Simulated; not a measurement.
## Single-point calculation of Al3Rh2

- system: Al3Rh2 (P4mm, 5 atoms in the cell)
- method: DFT PBE, scalar-relativistic, plane waves, PAW, spin-polarised

The structure was made by a generator, so it may or may not be a known phase. Figures and captions count atoms from 1; the log counts them from 0 in places.

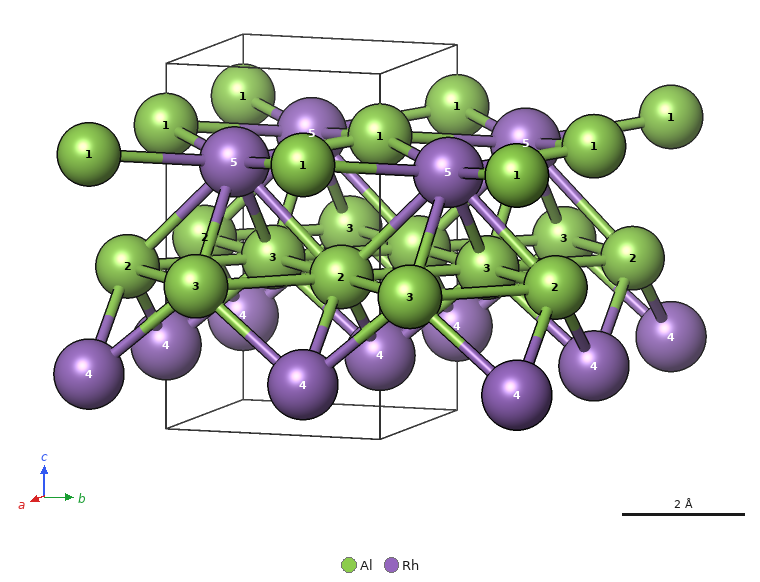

Fig. 1: The input geometry (ball-and-stick view of the cell of the calculation, repeated 2 × 2 × 1, seen slightly off an axis; atoms are numbered from 1 in the order of the input).

### Input
```yaml
crystal:
  lattice:
    - [3.746264294, 0.0, 0.0]
    - [0.0, 3.746264294, 0.0]
    - [0.0, 0.0, 6.0773663402]
  atoms:
    - { symbol: Al, position: [0.0, 0.0, 0.8312392058] }
    - { symbol: Al, position: [0.5, 0.0, 0.4847827309] }
    - { symbol: Al, position: [0.0, 0.5, 0.4847827309] }
    - { symbol: Rh, position: [0.0, 0.0, 0.2299988462], spin: 1.0 }
    - { symbol: Rh, position: [0.5, 0.5, 0.7850667263], spin: 1.0 }
basis:
  ecutwfc: 420
kpoints:
  mp_grid: { grid: [4, 4, 4] }
hamiltonian:
  xc: pbe
scf:
  occupations: { method: gaussian, width: 0.1 }
  lower_state_search: "off"
output:
  forces: true
  stress: true
  eigenvalues: true
  populations: true
magnetization:
  spin_polarized: true
```

Run on 1 thread of AMD EPYC (Zen 3), 128 GiB of memory available, shared host.

Launched with:
```bash
dft run input.yaml --threads 1 --pin off --max-ram 2560MiB --backend cpu --events-out ev --progress --plain --runs-dir out
```

### The program's output
```
Engine: dft, x86_64-unknown-linux-gnu
Pseudopotentials: kind: paw
Pseudopotential: Al, paw, valence charge 3, recommended cutoff 420 eV (normal), Al.paw
Pseudopotential: Rh, paw, valence charge 17, recommended cutoff 420 eV (normal), Rh.paw
Functional definition: PBE
  parameter kappa = 0.804
  parameter beta = 0.06672455060314922
  exchange = pbe_x(kappa = kappa, mu = beta*pi^2/3)
  correlation = pbe_c(beta = beta)
Crystal: 5 atoms, lattice volume = 85.293 Å³
Basis set: ecut = 420 eV, 1669 PW (Γ), exchange–correlation on 54×54×90 points (8 copies of the dense FFT grid, shifted against one another)
Bands: 28, of which v1, the nominal top of the filled ones, is band 22 counted from 1 (21 counted from 0)
Symmetry: 8 space group operations
Space group: P4mm (ITA 99), of the structure as read, at distance tolerance 4.4e-5 Å
Magnetic group: BNS 99.163 (UNI 823), of the structure as read, at distance tolerance 4.4e-5 Å
k-points: 18 of 64 (time reversal used)
Non-local potential: Al, projectors of the file, l = 0: 2, l = 1: 2, l = 2: 1
Non-local potential: Rh, projectors of the file, l = 0: 3, l = 1: 2, l = 2: 2, l = 3: 1
PAW form: soft (Blöchl's): semilocal exchange-correlation on the pseudo side does not see the compensation charge
PAW one-centre angular grid: Al, 110 points (default); XC on 64 Gauss nodes
PAW one-centre angular grid: Rh, 590 points (default); XC on 64 Gauss nodes
Initial density: superposition of atomic densities (chi_scale 0.1, normalization cell, long waves kept (reshape's long-wave potential 0.02 eV rms))
Starting moments: Σ|m| = 2 μB on 2 of 5 sites
Initial wavefunctions: pseudopotential atomic-orbital guess
Functional: x = pbe(κ = 0.804, μ = 0.2195149727645171), c = pbe(β = 0.06672455060314922)
SCF iter   1: F=—  HF=-14421.662215 eV  |F-HF|=—  |Δ(HF+E_count)|=         —  Δρ=6.39e-2 (↑6.39e-2 ↓3.03e-2)  dr2=9.25e0  dr2_m=8.84e-1  M=0.150 μB ∫|m|=0.524 μB  β_m=0.30  ethr=3.10e-3  ⟨swp⟩=7.0  Hψ=4720  notcnv=0
preconditioner: auto → Resta (q_TF=auto, 2.434 Å⁻¹)  ε∞=11.6  [insulator: Δε(μ)=0.144 eV  Ē_g=6.426 eV  σ=0.100 eV  W_gap=0.65  n_scr=20 (ndim 8)  ℏωp=20.9 eV  f_vac=0.000  D(μ)=1.31/eV (n_scr^D=2)  ε∞_Penn≈11.6]
spin=Collinear: Resta preconditioning applied to the charge; magnetization (m = ρ↑ − ρ↓) channel mixes plain (no charge-response kernel on spin).
SCF iter   2: F=—  HF=-14420.684158 eV  |F-HF|=—  |Δ(HF+E_count)|=   9.78e-1  Δρ=3.19e-2 (↑3.19e-2 ↓2.87e-2)  dr2=2.03e0  dr2_m=4.88e-1  M=0.118 μB ∫|m|=0.415 μB  β_m=0.30  ethr=3.10e-3  ⟨swp⟩=2.1  Hψ=1845  notcnv=0  defer=44
preconditioner: auto → Kerker (q_TF=auto, 2.434 Å⁻¹)  [metal: Δε(μ)=0.074 eV  Ē_g=6.528 eV  σ=0.100 eV  W_gap=0.40  n_scr=20 (ndim 8)  ℏωp=20.9 eV  f_vac=0.000  D(μ)=1.23/eV (n_scr^D=2)]
spin=Collinear: Kerker preconditioning applied to the charge; magnetization (m = ρ↑ − ρ↓) channel mixes plain (no charge-response kernel on spin).
SCF iter   3: F=—  HF=-14420.475430 eV  |F-HF|=—  |Δ(HF+E_count)|=   2.09e-1  Δρ=2.35e-2 (↑1.95e-2 ↓2.35e-2)  dr2=7.67e-1  dr2_m=2.73e-1  M=0.094 μB ∫|m|=0.331 μB  β_m=0.30  ethr=3.10e-3  ⟨swp⟩=2.0  Hψ=1205  notcnv=0  defer=44
SCF iter   4: F=—  HF=-14420.350467 eV  |F-HF|=—  |Δ(HF+E_count)|=   1.25e-1  Δρ=1.58e-2 (↑1.29e-2 ↓1.58e-2)  dr2=6.58e-2  dr2_m=1.52e-1  M=0.082 μB ∫|m|=0.268 μB  β_m=0.30  ethr=1.78e-3  ⟨swp⟩=2.3  Hψ=1672  notcnv=0  defer=40
SCF iter   5: F=—  HF=-14420.360652 eV  |F-HF|=—  |Δ(HF+E_count)|=   1.02e-2  Δρ=1.14e-2 (↑1.14e-2 ↓1.01e-2)  dr2=2.15e-2  dr2_m=8.63e-2  M=0.066 μB ∫|m|=0.218 μB  β_m=0.30  ethr=1.53e-4  ⟨swp⟩=1.8  Hψ=1330  notcnv=0  defer=39
SCF iter   6: F=—  HF=-14420.367969 eV  |F-HF|=—  |Δ(HF+E_count)|=   7.32e-3  Δρ=8.45e-3 (↑7.60e-3 ↓8.45e-3)  dr2=5.39e-3  dr2_m=4.97e-2  M=0.052 μB ∫|m|=0.176 μB  β_m=0.30  ethr=4.99e-5  ⟨swp⟩=2.4  Hψ=1610  notcnv=0  defer=39
SCF iter   7: F=—  HF=-14420.373935 eV  |F-HF|=—  |Δ(HF+E_count)|=   5.97e-3  Δρ=6.15e-3 (↑6.09e-3 ↓6.15e-3)  dr2=1.17e-3  dr2_m=2.90e-2  M=0.040 μB ∫|m|=0.142 μB  β_m=0.30  ethr=1.25e-5  ⟨swp⟩=2.3  Hψ=1386  notcnv=0  defer=39
Mixer restart at iter 7: flushing history
spin-set hold released at iteration 7 (site moments contracting): the magnetisation degrees of freedom join the quasi-Newton model from the next iteration; the mixer history was flushed
SCF iter   8: F=—  HF=-14420.377905 eV  |F-HF|=—  |Δ(HF+E_count)|=   3.97e-3  Δρ=4.71e-3 (↑4.67e-3 ↓4.71e-3)  dr2=8.30e-4  dr2_m=1.70e-2  M=0.031 μB ∫|m|=0.115 μB  β_m=0.65  ethr=2.72e-6  ⟨swp⟩=2.2  Hψ=1252  notcnv=0  defer=39
SCF iter   9: F=—  HF=-14420.383918 eV  |F-HF|=—  |Δ(HF+E_count)|=   6.01e-3  Δρ=3.02e-4 (↑2.94e-4 ↓3.02e-4)  dr2=1.01e-4  dr2_m=6.03e-5  M=0.000 μB ∫|m|=0.017 μB  β_m=0.82  ethr=1.93e-6  ⟨swp⟩=3.2  Hψ=2018  notcnv=0  defer=39
SCF iter  10: F=—  HF=-14420.383994 eV  |F-HF|=—  |Δ(HF+E_count)|=   7.64e-5  Δρ=1.28e-4 (↑1.28e-4 ↓1.09e-4)  dr2=3.75e-5  dr2_m=7.45e-6  M=-0.000 μB ∫|m|=0.007 μB  β_m=0.91  ethr=2.34e-7  ⟨swp⟩=2.1  Hψ=1389  notcnv=0  defer=39
SCF iter  11: F=—  HF=-14420.384007 eV  |F-HF|=—  |Δ(HF+E_count)|=   1.28e-5  Δρ=6.51e-5 (↑6.51e-5 ↓5.36e-5)  dr2=2.25e-5  dr2_m=1.09e-7  M=-0.000 μB ∫|m|=0.000 μB  β_m=0.83  ethr=8.72e-8  ⟨swp⟩=2.0  Hψ=1447  notcnv=0  defer=39
SCF iter  12: F=—  HF=-14420.384006 eV  |F-HF|=—  |Δ(HF+E_count)|=   1.23e-6  Δρ=3.60e-5 (↑2.50e-5 ↓3.60e-5)  dr2=4.69e-6  dr2_m=1.53e-7  M=-0.000 μB ∫|m|=0.001 μB  β_m=0.92  ethr=5.23e-8  ⟨swp⟩=2.2  Hψ=1257  notcnv=0  defer=39
SCF iter  13: F=—  HF=-14420.384006 eV  |F-HF|=—  |Δ(HF+E_count)|=   1.04e-7  Δρ=1.84e-5 (↑1.53e-5 ↓1.84e-5)  dr2=1.13e-6  dr2_m=1.75e-8  M=-0.000 μB ∫|m|=0.000 μB  β_m=0.80  ethr=1.09e-8  ⟨swp⟩=2.1  Hψ=1317  notcnv=0  defer=39
SCF iter  14: F=—  HF=-14420.384006 eV  |F-HF|=—  |Δ(HF+E_count)|=   1.99e-8  Δρ=9.11e-6 (↑9.11e-6 ↓7.12e-6)  dr2=1.62e-7  dr2_m=6.51e-9  M=0.000 μB ∫|m|=0.000 μB  β_m=0.69  ethr=2.64e-9  ⟨swp⟩=2.1  Hψ=1359  notcnv=0  defer=39
iter 15 did not close the SCF: its close was put off for a magnetic moment that had not settled (scf_convergence_deferred on its scf_iter line)
SCF iter  15: F=-14420.384006 eV  HF=-14420.384006 eV  |F-HF|=9.91e-9  |Δ(HF+E_count)|=   1.66e-8  Δρ=3.72e-6 (↑3.37e-6 ↓3.72e-6)  dr2=9.95e-9  dr2_m=4.81e-9  M=0.000 μB ∫|m|=0.000 μB  β_m=0.85  ethr=2.33e-10  ⟨swp⟩=10.3  Hψ=3761  notcnv=0
iter 16 did not close the SCF: its close was put off for a magnetic moment that had not settled (scf_convergence_deferred on its scf_iter line)
SCF iter  16: F=-14420.384006 eV  HF=-14420.384006 eV  |F-HF|=4.73e-10  |Δ(HF+E_count)|=   1.84e-8  Δρ=7.54e-7 (↑7.54e-7 ↓6.74e-7)  dr2=4.36e-10  dr2_m=2.16e-10  M=0.000 μB ∫|m|=0.000 μB  β_m=0.92  ethr=2.31e-11  ⟨swp⟩=1.9  Hψ=3050  notcnv=0
SCF iter  17: F=-14420.384006 eV  HF=-14420.384006 eV  |F-HF|=2.36e-11  |Δ(HF+E_count)|=  9.04e-10  Δρ=1.89e-7 (↑1.89e-7 ↓1.84e-7)  dr2=3.54e-11  dr2_m=1.21e-11  M=0.000 μB ∫|m|=0.000 μB  ethr=1.01e-12  ⟨swp⟩=1.0  Hψ=2612  notcnv=0
WARN: the starting moments were not kept: the SCF closed with an absolute magnetisation of 9.1e-6 μB, where they sum to 2 μB in size (2 sites). That is at most 0.1 of that sum. Measured as dr2_m measures the in/out step, that magnetisation stands 5.0e-12 eV from none, at or under the dr2_threshold of 1.0e-7 eV: it is no larger than a step whose dr2_m would equal this threshold. The system may hold no moment; this SCF shows only that its start led to no more than that. To try another start: raise the starting moments (crystal.atoms[].spin, magnetization.per_species, magnetization.initial_magnetization, or on a non-collinear deck that types none of these the spinor_matrix: blocks that start its atoms; where the total moment is fixed, keep their sum and leave initial_magnetization as it is; typed ones take the place of any that the run laid by itself, positive ones on a crystal's lanthanoids without a Hubbard term where scf.initial_density.shell_occupations: [] is typed) or, if the notice of its spin-set hold's release reads "site moments contracting" or "site moments show no strong build", lengthen the hold (scf.mixing.spin_hold: { on: { confirm: 4 } }). Each may lead to a state that holds a moment. A second SCF, from the converged charge density, with the starting moments and any scf.initial_density.shell_occupations laid on it anew, would have followed, and was not run: the deck does not ask for one (magnetization.retry_lost_moments is false, the default). To let it run, set magnetization.retry_lost_moments: true and run the deck again, where that key's refused combinations let it; where memory then withholds it, that run's warning says so.
SCF 1 converged in 17 iterations: F = -14420.384006 eV  dr2 = 3.54e-11
  greatest PAW one-centre occupation: 1.000 electrons in one spin orbital (limit 2), on the Rh atom at site 4 (counted from 0), in its partial waves of l = 0
```

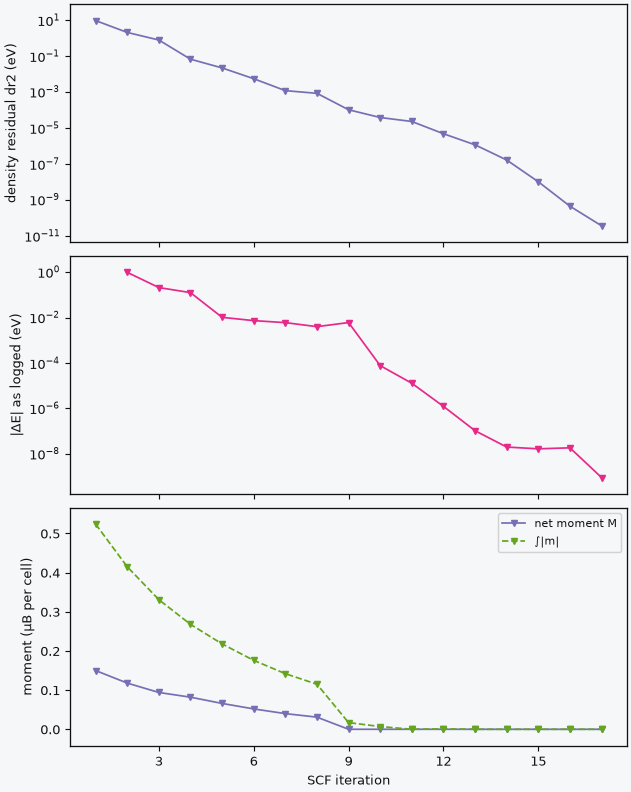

Fig. 2: Convergence of the self-consistent field: density residual dr2, size of the energy change and magnetic moment against the SCF iteration. The residual falls at every step. The net moment goes from 0.1 to 0.0 μB per cell, and ∫|m| falls to zero.

```
SCF converged after 17 iterations
Magnetization: 0.0000 μB (21.5000 up, 21.5000 down)
Absolute magnetization: 0.0000 μB (∫|ρ↑−ρ↓|, with the PAW one-centre terms)
Spin contamination: 0.0000 ħ² per cell (⟨S²⟩ above its minimum at these occupations)
Per-site moments (μB) at R_I (Å): [(-2.951059845533545e-7, 0.9996559717638519), (3.2253264221695745e-7, 1.0024864424377777), (3.2253264217272867e-7, 1.0024864424377777), (-1.5239766573161018e-6, 0.9996559717638519), (1.011045431829972e-7, 1.0787497977423293)]
Free energy (F): -14420.384006 eV
Harris-Foulkes:  -14420.384006 eV  (|F-HF|=2.36e-11)
Internal energy: -14420.376173 eV  (E = F + TS)
E sigma→0 (E₀):  -14420.380089 eV
Entropy (-TS):   -0.007833 eV (-1.567 meV/atom)
Fermi energy:    10.908549 eV
--- Per-component energies (eV) ---
  E_band       = -482.169670
  E_kinetic    = 1222.956663
  E_local      = -5271.612062  (includes V_loc(G=0)·N_el)
  E_nonlocal   = 745.557553
  E_hartree    = 2012.370077
  E_xc         = -563.908550
  E_vxc        = -644.927523  (∫ρ·V_xc dr)
  E_paw        = -8579.537432  (= ΣΔE_a)
  E_vpaw       = -558.886265  (= ΣTr[D̂ρ^β])
  E_aug_tail   = 0.001747  (compensation charges beyond the density's cutoff)
  E_ewald      = -3986.204168
  E_smearing   = -0.007833  (= −TS)
  E_closure    = 0.000000  (closes the sum)
  Σ components = -14420.384006   (vs F -14420.384006, Δ=0.00e0)
--- Forces (eV/Å), atoms counted from 1 ---
  atom   1  Al    -0.00000000     0.00000000     0.06839191
  atom   2  Al    -0.00000000     0.00000000    -0.13366421
  atom   3  Al    -0.00000000     0.00000000    -0.13366421
  atom   4  Rh     0.00000000     0.00000000     0.07072486
  atom   5  Rh    -0.00000000     0.00000000     0.12821607
  max |Σ_I F_I| component: 4.44e-6 eV/Å
--- Stress (GPa, compression-positive) ---
        0.307427       0.000000       0.000000
        0.000000       0.307427       0.000000
       -0.000000       0.000000      -0.555486
  P = ⅓ Tr σ = 0.0198 GPa (0.198 kbar)
--- Band table (eV; the first three rows and the last of 36) ---
  k-point 0 ↑: bands = ["-67.3235", "-66.9072", "-35.2851", "-35.2851", "-35.1871", "-35.1328", "-34.7237", "-34.7237", "0.9218", "5.0095", "7.0480", "7.3293", "7.6062", "7.6062", "8.1442", "8.2261", "8.5424", "8.9803", "8.9803", "9.3711", "9.7569", "11.4413", "11.4413", "13.9097", "15.6806", "16.0934", "16.0934", "18.5474"]
  k-point 1 ↑: bands = ["-67.3235", "-66.9072", "-35.2851", "-35.2851", "-35.1870", "-35.1330", "-34.7237", "-34.7237", "1.0400", "4.4729", "7.0973", "7.4133", "7.6687", "7.6687", "8.0738", "8.3465", "8.5512", "8.7655", "8.7655", "9.7439", "10.1701", "11.8974", "11.8974", "13.8718", "15.2923", "15.2923", "15.7010", "16.4266"]
  k-point 2 ↑: bands = ["-67.3235", "-66.9072", "-35.2851", "-35.2851", "-35.1868", "-35.1331", "-34.7237", "-34.7237", "1.1792", "4.0167", "7.1542", "7.5745", "7.7510", "7.7510", "7.9959", "8.2095", "8.5585", "8.5585", "8.5602", "9.7306", "11.4921", "12.4864", "12.4864", "13.7802", "14.4732", "14.4732", "14.5683", "15.7207"]
  k-point 17 ↓: bands = ["-67.3230", "-66.9067", "-35.2940", "-35.2940", "-35.1852", "-35.1316", "-34.7318", "-34.7318", "4.5109", "5.4200", "5.4200", "6.5748", "6.5806", "7.9235", "7.9235", "8.6853", "9.2090", "9.2090", "9.3921", "9.8457", "9.8794", "10.0747", "11.4513", "11.4513", "11.9590", "13.6848", "14.7400", "17.2022"]
--- Löwdin populations: 5 sites ---
  site symbol       q [e]    m [muB]
     0     Al      2.9166    -0.0000
     1     Al      2.9210     0.0000
     2     Al      2.9210     0.0000
     3     Rh     17.0156    -0.0000
     4     Rh     16.9607    -0.0000
  spilling = 0.006165 (of n_electrons = 43.000000)
```

### File populations.tsv
```
# site	symbol	l	j	q_up	q_dn
# orbitals = lowdin
# n_electrons = 43.000000
# spilling = 0.006165
0	Al	0_3S	-	0.510538	0.510538
0	Al	1_3P	-	0.947753	0.947754
1	Al	0_3S	-	0.395457	0.395457
1	Al	1_3P	-	1.065047	1.065046
2	Al	0_3S	-	0.395457	0.395457
2	Al	1_3P	-	1.065047	1.065046
3	Rh	0_4S	-	0.985285	0.985285
3	Rh	0_5S	-	0.227425	0.227425
3	Rh	1_4P	-	2.982939	2.982938
3	Rh	2_4D	-	4.312134	4.312135
4	Rh	0_4S	-	0.988262	0.988262
4	Rh	0_5S	-	0.233342	0.233342
4	Rh	1_4P	-	2.989453	2.989453
4	Rh	2_4D	-	4.269303	4.269303
```

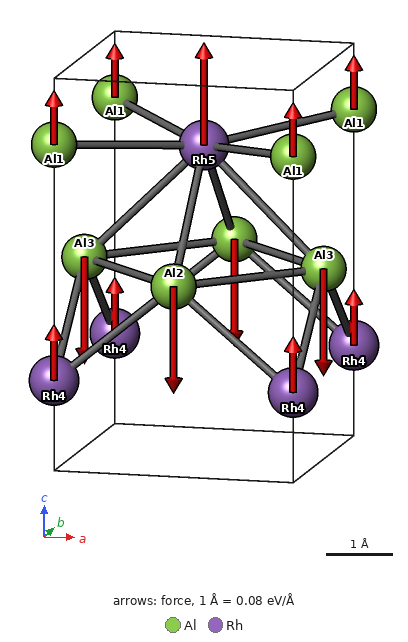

Fig. 3: Forces on the atoms as red arrows (ball-and-stick view of the cell of the calculation, seen slightly off an axis; atoms are numbered from 1 in the order of the input). The largest act on Al2, Al3 (0.13 eV/Å); Rh5 (0.13 eV/Å); Rh4 (0.07 eV/Å); Al1 (0.07 eV/Å). The geometry is not a stationary point of this energy.

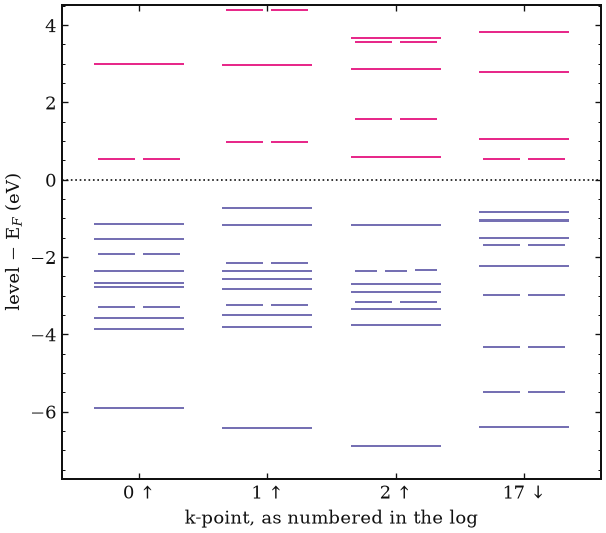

Fig. 4: Kohn–Sham levels near the Fermi level (dotted) at the few k-points that the log prints; levels within 0.02 eV of each other stand side by side. The system is metallic on the full mesh.

### Summary

| quantity | value |
| --- | --- |
| outcome | converged |
| space group (tolerance 0.01 Å) | P4mm (99) |
| electrons treated | 43 |
| free energy | −14420.3840 eV |
| Fermi energy | 10.909 eV |
| gap on the k-point mesh | none (metallic) |
| net moment of the cell | 0.00 μB |
| integrated absolute moment | 0.00 μB |
| pressure | 0.02 GPa |
| largest force (length of the vector) | 0.134 eV/Å |
| wall time | 16 s |
| peak memory | 0.39 GiB |

Warnings of the run: some starting moments were not kept.
